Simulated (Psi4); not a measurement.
# TPSSh/6-31G(d) (spherical functions) run of C2HCl3 (trichloroethylene)

What is the energy change on altering one bond length of C2HCl3 (trichloroethylene) at TPSSh/6-31G* (spherical functions)? 

The calculation is run with Psi4 1.11.

## (1) The structure to begin with

The species is C2HCl3 (6 atoms), meant as a singlet with charge 0. As SMILES, `ClC=C(Cl)Cl`. The coordinates come from a PBE0-D4/def2-TZVP relaxation.

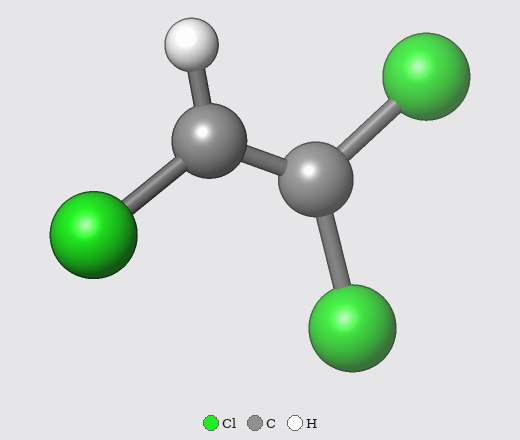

Viewed from a chosen angle; chlorine green, carbon grey, hydrogen white.

## (2) The energy at TPSSh/6-31G(d) (spherical functions)

Contents of c2hcl3.xyz:

```xyz
6
C2HCl3
Cl    -0.086050    -1.850510     1.071670
C      0.267110    -0.248280     0.621290
C     -0.168550     0.318890    -0.498910
Cl    -1.143180    -0.468680    -1.650530
Cl     0.246250     1.942420    -0.857320
H      0.884420     0.306170     1.313800
```

Contents of run.py:

```python
import psi4

psi4.set_memory(2200000000)
psi4.set_num_threads(1)
psi4.core.set_output_file('run.log', False)

with open('c2hcl3.xyz') as f:
    atoms = ''.join(f.readlines()[2:])
molecule = psi4.geometry('0 1\n' + atoms + 'symmetry c1')

psi4.set_options({
    'basis': '6-31G*',
    'puream': True,
    'e_convergence': 1e-09,
    'd_convergence': 1e-08,
    'scf_type': 'pk',
    'dft_radial_points': 99,
    'dft_spherical_points': 590,
})

e_tot, wfn = psi4.energy("TPSSH", molecule=molecule, return_wfn=True)
print(f'TPSSH energy: {e_tot:.10f} Eh')
```

The run is started by

```console
$ python run.py
```

run.log, shortened:

```text
[...]
  Running in c1 symmetry.
[...]
  Nuclear repulsion =  319.881880798963266
[...]
  Multiplicity = 1
[...]
  Nalpha       = 32
  Nbeta        = 32
[...]
    Number of basis functions: 84
[...]
   @RKS iter   1: -1457.25199327537780    1.99781e-01   5.42725e-03 DIIS/ADIIS
[...]
   @RKS iter  12: -1457.36638161710016    4.54747e-13   2.89843e-09 DIIS
[...]
    Orbital Energies [Eh]
    ---------------------
    Doubly Occupied:
       1A   -101.401283     2A   -101.401067     3A   -101.395360
       4A    -10.249505     5A    -10.202532     6A     -9.407345
       7A     -9.407067     8A     -9.401330     9A     -7.157404
      10A     -7.157082    11A     -7.151094    12A     -7.145891
      13A     -7.145852    14A     -7.145739    15A     -7.145279
      16A     -7.140356    17A     -7.139562    18A     -0.926551
      19A     -0.865776    20A     -0.833142    21A     -0.718909
      22A     -0.565735    23A     -0.500019    24A     -0.479471
      25A     -0.419245    26A     -0.418230    27A     -0.352131
      28A     -0.341447    29A     -0.328520    30A     -0.322110
      31A     -0.306910    32A     -0.243538
[...]
  @RKS Final Energy: -1457.36638161710016
   => Energetics <=
    Nuclear Repulsion Energy =            319.8818807989632660
    One-Electron Energy =               -2645.7989311505716614
    Two-Electron Energy =                 955.2831221450724115
    DFT Exchange-Correlation Energy =     -86.7324534105643181
    Empirical Dispersion Energy =           0.0000000000000000
    VV10 Nonlocal Energy =                  0.0000000000000000
    Total Energy =                      -1457.3663816171003873
[...]
 Multipole Moments:
 ------------------------------------------------------------------------------------
     Multipole            Electronic (a.u.)      Nuclear  (a.u.)        Total (a.u.)
 ------------------------------------------------------------------------------------
 L = 1.  Multiply by 2.5417464519 to convert [e a0] to [Debye]
 Dipole X            :         -1.0700987            1.2792536            0.2091549
 Dipole Y            :         -0.3028003            0.4645847            0.1617844
 Dipole Z            :         -1.6342123            1.8860095            0.2517973
 Magnitude           :                                                    0.3651326
[...]
```

The script printed:

```text
TPSSH energy: -1457.3663816171 Eh
```

It took 19 s on 1 thread of Intel Xeon 6975P-C (Granite Rapids), shared host; peak memory 1.1 GiB.

## (3) The distorted shape: energy and forces at TPSSh/6-31G(d) (spherical functions)

Contents of calc.in:

```
memory 2200 mb

molecule mol {
  0 1
  Cl    -0.826830    -2.515857     0.240649
  C     -0.473670    -0.913627    -0.209731
  C     -0.909330    -0.346457    -1.329931
  Cl    -1.883960    -1.134027    -2.481551
  Cl    -0.494530     1.277073    -1.688341
  H      0.884420     0.306170     1.313800
  symmetry c1
}

set globals {
  basis                6-31G*
  puream               true
  e_convergence        1e-09
  d_convergence        1e-08
  scf_type             pk
  dft_radial_points    99
  dft_spherical_points 590
}

e_tot = gradient('tpssh')
```

The run is started by

```console
$ psi4 -i calc.in -o calc.out -n 1
```

calc.out, shortened:

```text
[...]
  Running in c1 symmetry.
[...]
  Nuclear repulsion =  315.320178789931958
[...]
  Multiplicity = 1
[...]
  Nalpha       = 32
  Nbeta        = 32
[...]
    Number of basis functions: 84
[...]
   @RKS iter   1: -1456.90714721025779    3.04510e-01   6.86439e-03 DIIS/ADIIS
[...]
   @RKS iter  13: -1457.18195627461978   -3.91083e-11   9.47663e-09 DIIS
[...]
  @RKS Final Energy: -1457.18195627461978
   => Energetics <=
    Nuclear Repulsion Energy =            315.3201787899319584
    One-Electron Energy =               -2636.2698555642045903
    Two-Electron Energy =                 950.3092816924953468
    DFT Exchange-Correlation Energy =     -86.5415611928423516
    Empirical Dispersion Energy =           0.0000000000000000
    VV10 Nonlocal Energy =                  0.0000000000000000
    Total Energy =                      -1457.1819562746195516
[...]
 Multipole Moments:
 ------------------------------------------------------------------------------------
     Multipole            Electronic (a.u.)      Nuclear  (a.u.)        Total (a.u.)
 ------------------------------------------------------------------------------------
 L = 1.  Multiply by 2.5417464519 to convert [e a0] to [Debye]
 Dipole X            :         -1.9888456            1.9841070           -0.0047386
 Dipole Y            :         -1.2596057            1.0976635           -0.1619422
 Dipole Z            :         -2.5781738            2.6767274            0.0985536
 Magnitude           :                                                    0.1896327
[...]
  -Total Gradient:
     Atom            X                  Y                   Z
    ------   -----------------  -----------------  -----------------
       1       -0.006637937970    -0.007603055547    -0.006362158424
       2       -0.017601113223     0.000351422091    -0.030391313523
       3       -0.012603712472    -0.015849118462    -0.011159761930
       4        0.009253130801     0.008153334377     0.010485385040
       5       -0.002050882461    -0.010665255506     0.003513833352
       6        0.029644222030     0.025617588797     0.033917133571
[...]
```

Run time: 25 s. Hardware: 1 thread of Intel Xeon 6975P-C (Granite Rapids), shared host; peak memory 1.1 GiB.

## (4) Results

Level: TPSSh/6-31G* (spherical functions).

| quantity | value |
| --- | --- |
| first shape: total energy | -1457.36638 Eh |
| first shape: dipole moment | 0.93 D |
| first shape: HOMO energy | -6.63 eV |
| first shape: LUMO energy | -1.01 eV |
| first shape: HOMO–LUMO gap | 5.62 eV |
| distorted shape: total energy | -1457.18196 Eh |
| distorted shape: dipole moment | 0.48 D |
| distorted shape: HOMO energy | -6.75 eV |
| distorted shape: LUMO energy | -4.65 eV |
| distorted shape: HOMO–LUMO gap | 2.10 eV |
| distorted shape: largest force on an atom | 2.665 eV/Å |
| energy change with the C2–H6 bond stretched from 1.081 to 2.378 Å | 5.018 eV |

What this shows: One bond (distorted shape) is far stretched, which a spin-restricted single reference describes badly; a broken-symmetry solution may lie lower. With the C2–H6 bond stretched from 1.081 to 2.378 Å the energy rises by 5.02 eV (484 kJ/mol). The first shape isn't relaxed at this level, so the change isn't measured from a minimum. A restricted reference can't describe the breaking bond well at this length.
